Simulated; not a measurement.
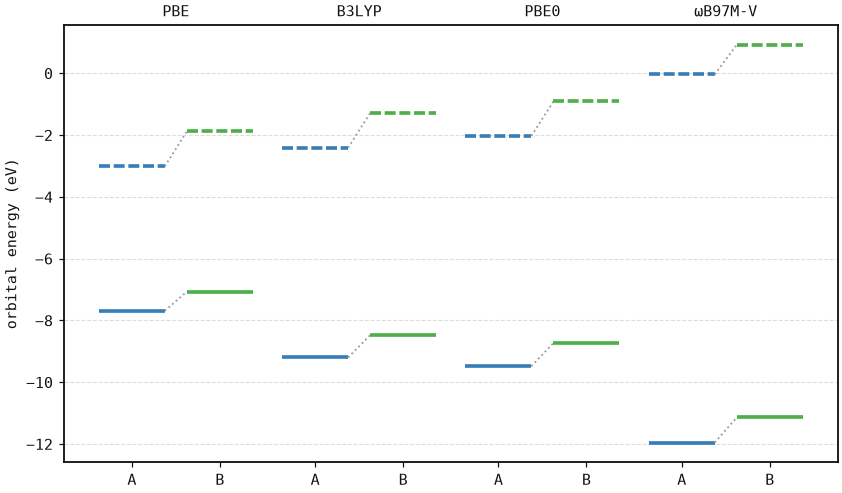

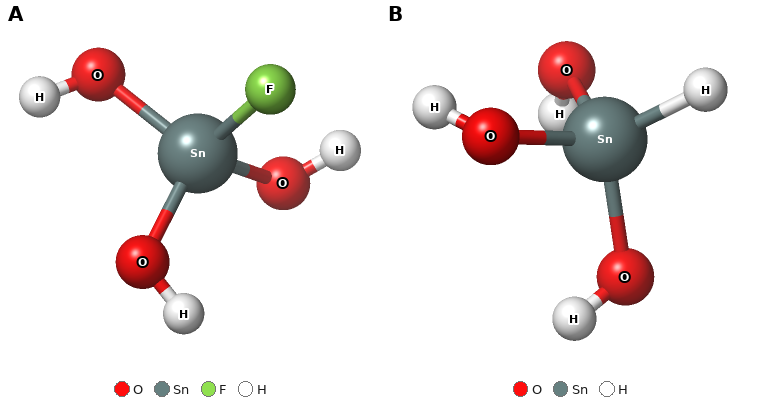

One change: A, SnH₃O₃F (SMILES [OH][Sn]([OH])([OH])[F]), becomes B, SnH₄O₃ (SMILES [OH][SnH]([OH])[OH]). F on Sn is replaced by H. HOMO (solid) and LUMO (dashed) computed in def2-TZVPP at PBE0-D4/def2-TZVP geometries, both minima by their frequencies, gas phase. Empty levels above zero depend strongly on the basis.

### What does the change do to HOMO and LUMO?

PBE: the HOMO rises by 0.62 eV, the LUMO rises by 1.13 eV, and the separation goes from 4.68 to 5.19 eV. B3LYP: the HOMO rises by 0.72 eV, the LUMO rises by 1.12 eV, and the separation goes from 6.79 to 7.19 eV. PBE0: the HOMO rises by 0.75 eV, the LUMO rises by 1.12 eV, and the separation goes from 7.45 to 7.82 eV. ωB97M-V: the HOMO rises by 0.81 eV, the LUMO rises by 0.96 eV, and the separation goes from 11.92 to 12.06 eV.

### Do the functionals agree on the effect?

They agree on the direction for both levels; the HOMO shift lies between 0.62 and 0.81 eV and the LUMO shift between 0.96 and 1.13 eV, while the separations themselves differ by up to 7.2 eV between functionals.

Known limits of this run: core potentials past krypton; spin-orbit coupling is left out, and with Sn it can shift these values.
